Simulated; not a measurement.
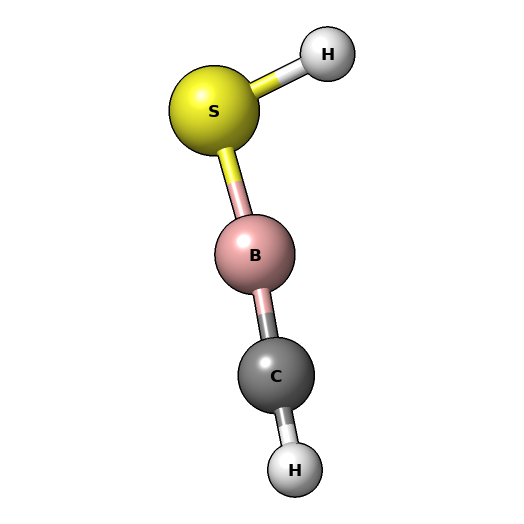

(Drawn from a calculation with the program.)

Ball-and-stick drawing of a structure. Every bond is drawn as one stick, whatever its order.

State: charge +1, singlet.

### What is the molecular formula?

CH₂BS⁺, 5 atoms: 1 carbon, 2 hydrogen, 1 boron and 1 sulfur.

### How many bonds of each kind are drawn?

1 C–B, 1 B–S, 1 C–H, 1 S–H. Sticks follow a distance rule.

Run time: the run behind this (5 atoms in its input) took 7 s (wall time) on 2 threads of Arm Neoverse V1. The host was shared with other jobs. The program was a development build.
